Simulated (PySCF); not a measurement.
# C₂H₆F₂GeO: core binding energies at several levels of theory

Aim: compute the core binding energies of C₂H₆F₂GeO (`OC[CH2][GeH]([F])[F]`) at several levels, and see how far they spread and what each costs.

Computed with PySCF 2.14.0, with density-fitted response routines of our own, on a single molecule in the gas phase. Atoms count from 0, in the outputs and in this text.

### Step 1. Starting geometry

12 atoms, charge 0, multiplicity 1; geometry from: GFN2-xTB. The atoms were then displaced at random by about 0.01 Å, so the start is not that level's minimum.

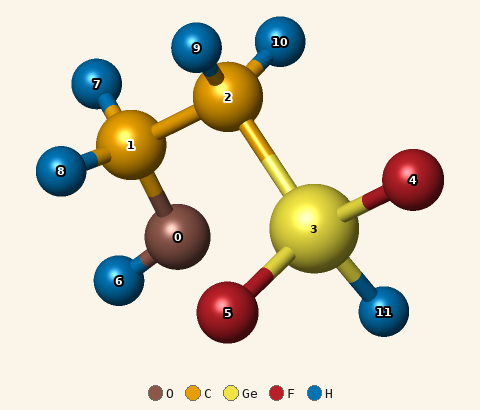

The starting geometry (oxygen brown, carbon amber, germanium yellow, fluorine red, hydrogen blue), atoms numbered.

### Step 2. Geometry optimisation at PBE0-D3(BJ)/def2-SVP

What the job is given:

```
{"job": {"xc": "PBE0", "basis": "def2-SVP", "d3": "d3bj", "grid": 1, "shake": 0.01, "kind": "geom"}, "charge": 0, "multiplicity": 1}
O      1.169810     0.359120    -1.037970
C      1.239780     0.160120     0.351150
C      0.022510    -0.694180     0.698260
Ge    -1.390420    -0.048440    -0.486510
F     -2.910970    -0.797430     0.081200
F     -1.717930     1.635540    -0.093090
H      1.819820     1.021280    -1.327360
H      2.204860    -0.333750     0.594780
H      1.196540     1.123150     0.911140
H     -0.251420    -0.593260     1.760990
H      0.225270    -1.744000     0.503290
H     -1.568170    -0.116430    -1.964910
```

Run with:

```
$ OMP_NUM_THREADS=1 python probes_run.py task.json out
```

One launch serves the whole session: the jobs run in the order shown.

Output:

```text
step   0  E = -2430.65175615  max force = 0.030497
step   1  E = -2430.65500583  max force = 0.022850
step   2  E = -2430.65684165  max force = 0.004625
step   3  E = -2430.65702177  max force = 0.001395
step   4  E = -2430.65713348  max force = 0.001441
step   5  E = -2430.65726290  max force = 0.002336
step   6  E = -2430.65735476  max force = 0.001397
step   7  E = -2430.65739886  max force = 0.000550
step   8  E = -2430.65741573  max force = 0.000556
step   9  E = -2430.65742737  max force = 0.000711
step  10  E = -2430.65743409  max force = 0.000762
step  11  E = -2430.65743732  max force = 0.000512
step  12  E = -2430.65744047  max force = 0.000370
optimisation converged
```

Run time: 1.8 min. Hardware: 1 thread of Arm Neoverse V1, shared host; peak memory 0.56 GiB.

The steps of the relaxation:

| step | energy from step 0 (eV) | largest force component (eV/Å) |
| --- | --- | --- |
| 0 | 0.0000 | 1.5682 |
| 1 | -0.0884 | 1.1750 |
| 2 | -0.1384 | 0.2378 |
| 3 | -0.1433 | 0.0717 |
| 4 | -0.1463 | 0.0741 |
| 5 | -0.1498 | 0.1201 |
| 6 | -0.1523 | 0.0718 |
| 7 | -0.1535 | 0.0283 |
| 8 | -0.1540 | 0.0286 |
| 9 | -0.1543 | 0.0366 |
| 10 | -0.1545 | 0.0392 |
| 11 | -0.1546 | 0.0263 |
| 12 | -0.1547 | 0.0190 |

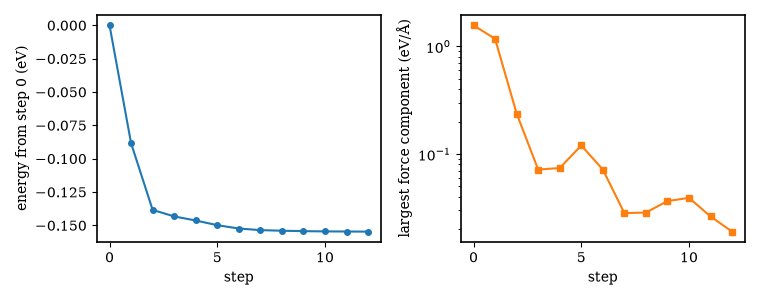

Energy and force, step by step.

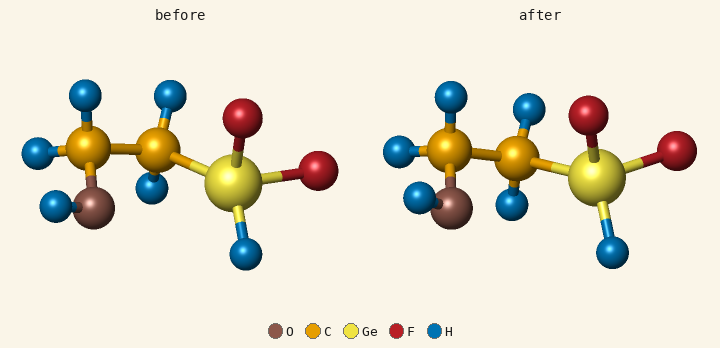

Before and after, at one scale.

Close pairs (by a distance rule), those that changed most:

| bond | before (Å) | after (Å) | change (Å) |
| --- | --- | --- | --- |
| Ge3–F4 | 1.788 | 1.740 | -0.048 |
| Ge3–H11 | 1.491 | 1.526 | +0.036 |
| Ge3–F5 | 1.760 | 1.740 | -0.021 |
| C2–H10 | 1.087 | 1.101 | +0.014 |
| C2–Ge3 | 1.954 | 1.940 | -0.014 |
| C1–C2 | 1.527 | 1.514 | -0.013 |
| C1–H8 | 1.115 | 1.105 | -0.010 |
| O0–H6 | 0.972 | 0.962 | -0.010 |

The end geometry stands in the next job.

| at the end point | value |
| --- | --- |
| point group (found at 0.08 Å tolerance) | C1 |
| rotational constants (GHz, main isotopes) | 4.451, 1.672, 1.458 |
| dipole moment (D) | 3.87 |

### Step 3. Core-electron binding energies: SCAN, X2C

What the job is given:

```
{"job": {"kind": "xps"}, "charge": 0, "multiplicity": 1}
O      1.209091     0.420707    -1.071031
C      1.226680     0.148093     0.314615
C      0.052565    -0.773478     0.571115
Ge    -1.457227    -0.019718    -0.385135
F     -2.909690    -0.587399     0.386124
F     -1.460571     1.685221    -0.039812
H      1.737301     1.204252    -1.252736
H      2.181071    -0.319687     0.623883
H      1.098330     1.074017     0.903354
H     -0.200490    -0.858832     1.638114
H      0.242669    -1.786243     0.182365
H     -1.680293    -0.213331    -1.882747
```

Level: delta-SCF UKS SCAN, pcX-2 on the ionised atom, pcseg-1 elsewhere, spin-free X2C.

Output:

```text
ground state, core basis on atom 0 (O), 158 functions
  cycle   1  E = -2448.69416863  |g| = 1.02e+00
  cycle   2  E = -2448.23203923  |g| = 1.93e+00
  cycle   3  E = -2448.87040440  |g| = 1.58e-01
  cycle   4  E = -2448.87446847  |g| = 8.13e-02
  cycle   5  E = -2448.87595838  |g| = 1.69e-02
  cycle   6  E = -2448.87599134  |g| = 1.01e-02
  cycle   7  E = -2448.87601018  |g| = 1.98e-03
  cycle   8  E = -2448.87601176  |g| = 6.03e-04
  cycle   9  E = -2448.87601370  |g| = 2.48e-04
  E(ground) = -2449.00320573 Eh
hole in O 1s of atom 0
  cycle   1  E = -2428.24651681  |g| = 2.22e+00
  cycle   2  E = -2426.75590641  |g| = 2.57e+00
  cycle   3  E = -2428.74475575  |g| = 8.92e-01
  cycle   4  E = -2428.95434513  |g| = 5.52e-01
  cycle   5  E = -2429.04476556  |g| = 1.39e-01
  cycle   6  E = -2429.05067273  |g| = 6.01e-02
  cycle   7  E = -2429.05193736  |g| = 1.96e-02
  cycle   8  E = -2429.05205525  |g| = 8.10e-03
  cycle   9  E = -2429.05208159  |g| = 2.34e-03
  cycle  10  E = -2429.05208388  |g| = 9.54e-04
  cycle  11  E = -2429.05208421  |g| = 3.14e-04
  E(ion) = -2429.18047970 Eh   <S^2> = 0.7622   hole on atom = 1.000   binding energy = 539.404 eV
ground state, core basis on atom 1 (C), 158 functions
  cycle   1  E = -2448.84941108  |g| = 6.46e-02
  cycle   2  E = -2448.84899650  |g| = 5.83e-02
  cycle   3  E = -2448.84945524  |g| = 2.96e-02
  cycle   4  E = -2448.84961600  |g| = 1.96e-03
  cycle   5  E = -2448.84961344  |g| = 5.21e-04
  cycle   6  E = -2448.84961552  |g| = 1.47e-04
  E(ground) = -2448.97821419 Eh
hole in C 1s of atom 1
  cycle   1  E = -2437.53338103  |g| = 1.50e+00
  cycle   2  E = -2435.25768383  |g| = 2.54e+00
  cycle   3  E = -2437.84150912  |g| = 7.96e-01
  cycle   4  E = -2438.01881215  |g| = 4.50e-01
  cycle   5  E = -2438.08389391  |g| = 1.03e-01
  cycle   6  E = -2438.08728837  |g| = 4.32e-02
  cycle   7  E = -2438.08784942  |g| = 1.77e-02
  cycle   8  E = -2438.08797518  |g| = 5.40e-03
  cycle   9  E = -2438.08799837  |g| = 3.18e-03
  cycle  10  E = -2438.08800522  |g| = 2.18e-03
  cycle  11  E = -2438.08800804  |g| = 6.57e-04
  cycle  12  E = -2438.08800877  |g| = 1.68e-04
  E(ion) = -2438.21602843 Eh   <S^2> = 0.7727   hole on atom = 1.000   binding energy = 292.854 eV
ground state, core basis on atom 2 (C), 158 functions
  cycle   1  E = -2448.84847123  |g| = 5.83e-02
  cycle   2  E = -2448.84843579  |g| = 2.28e-02
  cycle   3  E = -2448.84843582  |g| = 2.32e-02
  cycle   4  E = -2448.84855521  |g| = 3.74e-03
  cycle   5  E = -2448.84855721  |g| = 8.65e-04
  cycle   6  E = -2448.84855957  |g| = 2.28e-04
  E(ground) = -2448.97793122 Eh
hole in C 1s of atom 2
  cycle   1  E = -2437.57807653  |g| = 1.51e+00
  cycle   2  E = -2436.76924002  |g| = 1.91e+00
  cycle   3  E = -2438.08531900  |g| = 4.19e-01
  cycle   4  E = -2438.11709515  |g| = 3.29e-01
  cycle   5  E = -2438.15201405  |g| = 6.23e-02
  cycle   6  E = -2438.15323040  |g| = 2.20e-02
  cycle   7  E = -2438.15337225  |g| = 1.08e-02
  cycle   8  E = -2438.15341553  |g| = 2.47e-03
  cycle   9  E = -2438.15342047  |g| = 1.74e-03
  cycle  10  E = -2438.15342085  |g| = 8.60e-04
  cycle  11  E = -2438.15342080  |g| = 2.84e-04
  E(ion) = -2438.28214830 Eh   <S^2> = 0.7692   hole on atom = 1.000   binding energy = 291.047 eV
ground state, core basis on atom 4 (F), 158 functions
  cycle   1  E = -2448.88968149  |g| = 1.23e-01
  cycle   2  E = -2448.88868636  |g| = 9.92e-02
  cycle   3  E = -2448.88922408  |g| = 7.71e-02
  cycle   4  E = -2448.89004338  |g| = 5.90e-03
  cycle   5  E = -2448.89005243  |g| = 1.82e-03
  cycle   6  E = -2448.89005441  |g| = 3.65e-04
  E(ground) = -2449.02218816 Eh
hole in F 1s of atom 4
  cycle   1  E = -2422.57414143  |g| = 2.59e+00
  cycle   2  E = -2422.54218050  |g| = 2.13e+00
  cycle   3  E = -2423.43720484  |g| = 3.64e-01
  cycle   4  E = -2423.42158867  |g| = 4.03e-01
  cycle   5  E = -2423.47873070  |g| = 5.81e-02
  cycle   6  E = -2423.47963828  |g| = 3.13e-02
  cycle   7  E = -2423.48014298  |g| = 4.55e-03
  cycle   8  E = -2423.48015186  |g| = 1.76e-03
  cycle   9  E = -2423.48015579  |g| = 8.30e-04
  cycle  10  E = -2423.48015534  |g| = 3.17e-04
  E(ion) = -2423.62049100 Eh   <S^2> = 0.7570   hole on atom = 1.000   binding energy = 691.215 eV
```

It took 33 s on 1 thread of Arm Neoverse V1, shared host; peak memory 0.59 GiB.

Binding energies by hole, beside the orbital energy of the ground state; the difference holds orbital relaxation and, for a density functional, its self-interaction error:

| hole | stands for | environment | ΔSCF (eV) | −ε (eV) | ⟨S²⟩ |
| --- | --- | --- | --- | --- | --- |
| O1s on O0 | O0 | alcohol oxygen | 539.40 | 517.4 | 0.762 |
| C1s on C1 | C1 | sp3 CH2 bonded to O | 292.85 | 275.6 | 0.773 |
| C1s on C2 | C2 | sp3 CH2 bonded to Ge | 291.05 | 274.3 | 0.769 |
| F1s on F4 | F4, F5 | fluorine bonded to Ge | 691.22 | 665.7 | 0.757 |

Each hole run stands for the others of its class of like atoms.

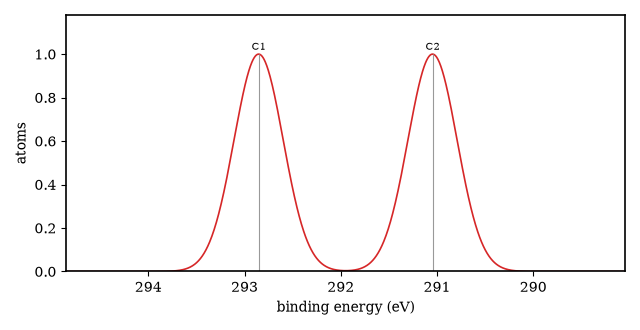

The C1s photoelectron lines, weighted by the number of atoms. Lines are broadened to a width of 0.60 eV (Gaussian).

### Step 4. Core holes by ΔSCF: B3LYP, X2C

Settings changed since step 3:

```diff
@@ -1,2 +1,2 @@
-{"job": {"kind": "xps"}, "charge": 0, "multiplicity": 1}
+{"job": {"kind": "xps", "xc": "B3LYP"}, "charge": 0, "multiplicity": 1}
 O      1.209091     0.420707    -1.071031
```

With the program's defaults for keys left out, this is: delta-SCF UKS B3LYP, pcX-2 on the ionised atom, pcseg-1 elsewhere, spin-free X2C.

Output:

```text
ground state, core basis on atom 0 (O), 158 functions
  cycle   1  E = -2448.89123308  |g| = 9.98e-01
  cycle   2  E = -2448.56742788  |g| = 1.72e+00
  cycle   3  E = -2449.06657969  |g| = 1.03e-01
  cycle   4  E = -2449.06811555  |g| = 6.00e-02
  cycle   5  E = -2449.06891914  |g| = 1.07e-02
  cycle   6  E = -2449.06893590  |g| = 4.42e-03
  cycle   7  E = -2449.06893963  |g| = 7.14e-04
  cycle   8  E = -2449.06893991  |g| = 1.74e-04
  E(ground) = -2449.07238289 Eh
hole in O 1s of atom 0
  cycle   1  E = -2428.45333663  |g| = 2.23e+00
  cycle   2  E = -2428.13675433  |g| = 2.14e+00
  cycle   3  E = -2429.22340397  |g| = 3.19e-01
  cycle   4  E = -2429.24763296  |g| = 1.10e-01
  cycle   5  E = -2429.25179369  |g| = 4.15e-02
  cycle   6  E = -2429.25232641  |g| = 1.12e-02
  cycle   7  E = -2429.25237642  |g| = 2.85e-03
  cycle   8  E = -2429.25238128  |g| = 9.15e-04
  cycle   9  E = -2429.25238190  |g| = 6.08e-04
  cycle  10  E = -2429.25238256  |g| = 1.90e-04
  E(ion) = -2429.25589028 Eh   <S^2> = 0.7570   hole on atom = 1.000   binding energy = 539.234 eV
ground state, core basis on atom 1 (C), 158 functions
  cycle   1  E = -2449.04211197  |g| = 4.84e-02
  cycle   2  E = -2449.04195920  |g| = 3.98e-02
  cycle   3  E = -2449.04220969  |g| = 1.72e-02
  cycle   4  E = -2449.04226373  |g| = 3.59e-03
  cycle   5  E = -2449.04226717  |g| = 1.57e-04
  E(ground) = -2449.04569324 Eh
hole in C 1s of atom 1
  cycle   1  E = -2437.72930773  |g| = 1.51e+00
  cycle   2  E = -2437.05997677  |g| = 1.88e+00
  cycle   3  E = -2438.23489363  |g| = 3.36e-01
  cycle   4  E = -2438.26447590  |g| = 1.92e-01
  cycle   5  E = -2438.27701920  |g| = 3.45e-02
  cycle   6  E = -2438.27745297  |g| = 1.15e-02
  cycle   7  E = -2438.27750038  |g| = 3.87e-03
  cycle   8  E = -2438.27750591  |g| = 1.26e-03
  cycle   9  E = -2438.27750595  |g| = 8.41e-04
  cycle  10  E = -2438.27750470  |g| = 2.25e-04
  E(ion) = -2438.28096404 Eh   <S^2> = 0.7611   hole on atom = 1.000   binding energy = 292.923 eV
ground state, core basis on atom 2 (C), 158 functions
  cycle   1  E = -2449.04150044  |g| = 4.29e-02
  cycle   2  E = -2449.04147550  |g| = 1.91e-02
  cycle   3  E = -2449.04149964  |g| = 1.61e-02
  cycle   4  E = -2449.04155644  |g| = 2.54e-03
  cycle   5  E = -2449.04155693  |g| = 3.72e-04
  E(ground) = -2449.04509435 Eh
hole in C 1s of atom 2
  cycle   1  E = -2437.77586848  |g| = 1.52e+00
  cycle   2  E = -2437.14614129  |g| = 1.82e+00
  cycle   3  E = -2438.30418559  |g| = 3.16e-01
  cycle   4  E = -2438.32884566  |g| = 2.09e-01
  cycle   5  E = -2438.34299676  |g| = 3.45e-02
  cycle   6  E = -2438.34343449  |g| = 8.93e-03
  cycle   7  E = -2438.34346431  |g| = 3.20e-03
  cycle   8  E = -2438.34346747  |g| = 1.09e-03
  cycle   9  E = -2438.34346906  |g| = 6.80e-04
  cycle  10  E = -2438.34346989  |g| = 2.91e-04
  E(ion) = -2438.34695666 Eh   <S^2> = 0.7606   hole on atom = 1.000   binding energy = 291.111 eV
ground state, core basis on atom 4 (F), 158 functions
  cycle   1  E = -2449.09019439  |g| = 8.63e-02
  cycle   2  E = -2449.08977953  |g| = 6.52e-02
  cycle   3  E = -2449.09017249  |g| = 4.34e-02
  cycle   4  E = -2449.09045117  |g| = 4.28e-03
  cycle   5  E = -2449.09045653  |g| = 1.06e-03
  cycle   6  E = -2449.09045642  |g| = 1.97e-04
  E(ground) = -2449.09422601 Eh
hole in F 1s of atom 4
  cycle   1  E = -2422.78590733  |g| = 2.60e+00
  cycle   2  E = -2422.84349464  |g| = 2.10e+00
  cycle   3  E = -2423.67798388  |g| = 2.76e-01
  cycle   4  E = -2423.67905075  |g| = 2.36e-01
  cycle   5  E = -2423.69870633  |g| = 2.67e-02
  cycle   6  E = -2423.69890259  |g| = 1.33e-02
  cycle   7  E = -2423.69898899  |g| = 1.45e-03
  cycle   8  E = -2423.69898829  |g| = 4.65e-04
  E(ion) = -2423.70298042 Eh   <S^2> = 0.7546   hole on atom = 1.000   binding energy = 690.931 eV
```

Wall time 46 s (1 thread of Arm Neoverse V1, shared host); peak memory 0.66 GiB.

Binding energies by hole, beside the orbital energy of the ground state; the difference holds orbital relaxation and, for a density functional, its self-interaction error:

| hole | stands for | environment | ΔSCF (eV) | −ε (eV) | ⟨S²⟩ |
| --- | --- | --- | --- | --- | --- |
| O1s on O0 | O0 | alcohol oxygen | 539.23 | 521.6 | 0.757 |
| C1s on C1 | C1 | sp3 CH2 bonded to O | 292.92 | 278.9 | 0.761 |
| C1s on C2 | C2 | sp3 CH2 bonded to Ge | 291.11 | 277.6 | 0.761 |
| F1s on F4 | F4, F5 | fluorine bonded to Ge | 690.93 | 671.1 | 0.755 |

Each hole run stands for the others of its class of like atoms.

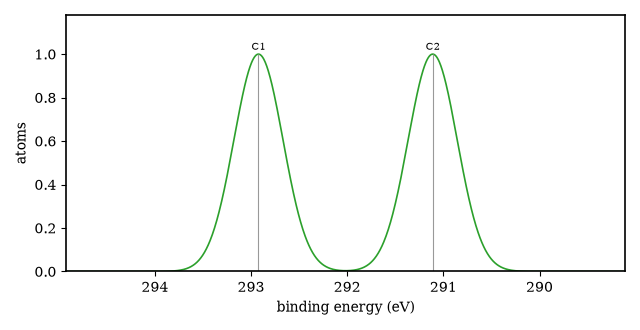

The C1s photoelectron lines, weighted by the number of atoms. Lines are broadened to a width of 0.60 eV (Gaussian).

### Step 5. Core holes by ΔSCF: PBE0, X2C

Settings changed since step 4:

```diff
@@ -1,2 +1,2 @@
-{"job": {"kind": "xps", "xc": "B3LYP"}, "charge": 0, "multiplicity": 1}
+{"job": {"kind": "xps", "xc": "PBE0"}, "charge": 0, "multiplicity": 1}
 O      1.209091     0.420707    -1.071031
```

Level: delta-SCF UKS PBE0, pcX-2 on the ionised atom, pcseg-1 elsewhere, spin-free X2C.

Output:

```text
ground state, core basis on atom 0 (O), 158 functions
  cycle   1  E = -2448.23035067  |g| = 9.18e-01
  cycle   2  E = -2448.02403907  |g| = 1.46e+00
  cycle   3  E = -2448.38081621  |g| = 8.30e-02
  cycle   4  E = -2448.38180447  |g| = 4.68e-02
  cycle   5  E = -2448.38228684  |g| = 8.39e-03
  cycle   6  E = -2448.38229994  |g| = 3.32e-03
  cycle   7  E = -2448.38230283  |g| = 5.36e-04
  cycle   8  E = -2448.38230201  |g| = 1.37e-04
  E(ground) = -2448.38505983 Eh
hole in O 1s of atom 0
  cycle   1  E = -2427.78234879  |g| = 2.23e+00
  cycle   2  E = -2427.58965445  |g| = 2.02e+00
  cycle   3  E = -2428.55974642  |g| = 2.93e-01
  cycle   4  E = -2428.58116663  |g| = 8.57e-02
  cycle   5  E = -2428.58371761  |g| = 3.34e-02
  cycle   6  E = -2428.58407681  |g| = 8.25e-03
  cycle   7  E = -2428.58410360  |g| = 2.69e-03
  cycle   8  E = -2428.58410786  |g| = 7.97e-04
  cycle   9  E = -2428.58410757  |g| = 5.20e-04
  cycle  10  E = -2428.58410798  |g| = 1.74e-04
  E(ion) = -2428.58692538 Eh   <S^2> = 0.7583   hole on atom = 1.000   binding energy = 538.735 eV
ground state, core basis on atom 1 (C), 158 functions
  cycle   1  E = -2448.35579992  |g| = 6.62e-02
  cycle   2  E = -2448.35558029  |g| = 4.92e-02
  cycle   3  E = -2448.35592324  |g| = 2.39e-02
  cycle   4  E = -2448.35602561  |g| = 2.57e-03
  cycle   5  E = -2448.35602811  |g| = 1.78e-04
  E(ground) = -2448.35876932 Eh
hole in C 1s of atom 1
  cycle   1  E = -2437.06481910  |g| = 1.51e+00
  cycle   2  E = -2436.56810290  |g| = 1.73e+00
  cycle   3  E = -2437.57196563  |g| = 3.23e-01
  cycle   4  E = -2437.60166957  |g| = 1.65e-01
  cycle   5  E = -2437.61114803  |g| = 2.80e-02
  cycle   6  E = -2437.61146072  |g| = 7.35e-03
  cycle   7  E = -2437.61148203  |g| = 3.89e-03
  cycle   8  E = -2437.61149132  |g| = 1.37e-03
  cycle   9  E = -2437.61149280  |g| = 7.65e-04
  cycle  10  E = -2437.61149401  |g| = 1.87e-04
  E(ion) = -2437.61426878 Eh   <S^2> = 0.7648   hole on atom = 1.000   binding energy = 292.373 eV
ground state, core basis on atom 2 (C), 158 functions
  cycle   1  E = -2448.35531266  |g| = 5.92e-02
  cycle   2  E = -2448.35530817  |g| = 1.81e-02
  cycle   3  E = -2448.35532108  |g| = 1.67e-02
  cycle   4  E = -2448.35538277  |g| = 2.13e-03
  cycle   5  E = -2448.35538475  |g| = 3.20e-04
  E(ground) = -2448.35822895 Eh
hole in C 1s of atom 2
  cycle   1  E = -2437.10916686  |g| = 1.52e+00
  cycle   2  E = -2436.63605630  |g| = 1.69e+00
  cycle   3  E = -2437.64041618  |g| = 2.97e-01
  cycle   4  E = -2437.66558881  |g| = 1.72e-01
  cycle   5  E = -2437.67523014  |g| = 2.97e-02
  cycle   6  E = -2437.67556353  |g| = 6.83e-03
  cycle   7  E = -2437.67558043  |g| = 3.13e-03
  cycle   8  E = -2437.67558683  |g| = 1.07e-03
  cycle   9  E = -2437.67558646  |g| = 6.00e-04
  cycle  10  E = -2437.67558847  |g| = 2.20e-04
  E(ion) = -2437.67840937 Eh   <S^2> = 0.7640   hole on atom = 1.000   binding energy = 290.613 eV
ground state, core basis on atom 4 (F), 158 functions
  cycle   1  E = -2448.40339642  |g| = 1.13e-01
  cycle   2  E = -2448.40306279  |g| = 6.21e-02
  cycle   3  E = -2448.40325750  |g| = 5.38e-02
  cycle   4  E = -2448.40370926  |g| = 4.69e-03
  cycle   5  E = -2448.40371528  |g| = 9.07e-04
  cycle   6  E = -2448.40371622  |g| = 1.73e-04
  E(ground) = -2448.40680344 Eh
hole in F 1s of atom 4
  cycle   1  E = -2422.11811620  |g| = 2.60e+00
  cycle   2  E = -2422.26996337  |g| = 1.99e+00
  cycle   3  E = -2423.01878058  |g| = 2.44e-01
  cycle   4  E = -2423.02210191  |g| = 1.88e-01
  cycle   5  E = -2423.03466912  |g| = 2.11e-02
  cycle   6  E = -2423.03478793  |g| = 1.05e-02
  cycle   7  E = -2423.03484308  |g| = 1.13e-03
  cycle   8  E = -2423.03484116  |g| = 4.05e-04
  E(ion) = -2423.03815638 Eh   <S^2> = 0.7552   hole on atom = 1.000   binding energy = 690.316 eV
```

Run time: 46 s. Hardware: 1 thread of Arm Neoverse V1, shared host; peak memory 0.64 GiB.

Binding energies by hole, beside the orbital energy of the ground state; the difference holds orbital relaxation and, for a density functional, its self-interaction error:

| hole | stands for | environment | ΔSCF (eV) | −ε (eV) | ⟨S²⟩ |
| --- | --- | --- | --- | --- | --- |
| O1s on O0 | O0 | alcohol oxygen | 538.73 | 523.7 | 0.758 |
| C1s on C1 | C1 | sp3 CH2 bonded to O | 292.37 | 280.3 | 0.765 |
| C1s on C2 | C2 | sp3 CH2 bonded to Ge | 290.61 | 279.0 | 0.764 |
| F1s on F4 | F4, F5 | fluorine bonded to Ge | 690.32 | 673.5 | 0.755 |

Each hole run stands for the others of its class of like atoms.

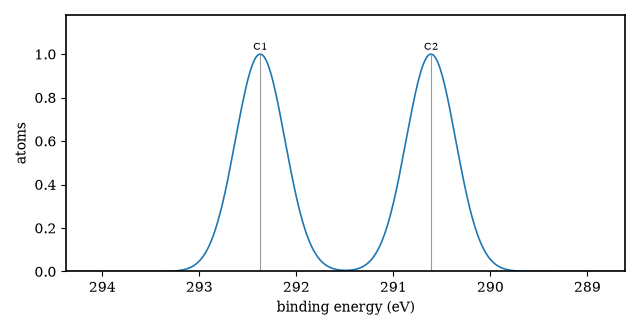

The C1s photoelectron lines, weighted by the number of atoms. Lines are broadened to a width of 0.60 eV (Gaussian).

[end of part 1 of 3]
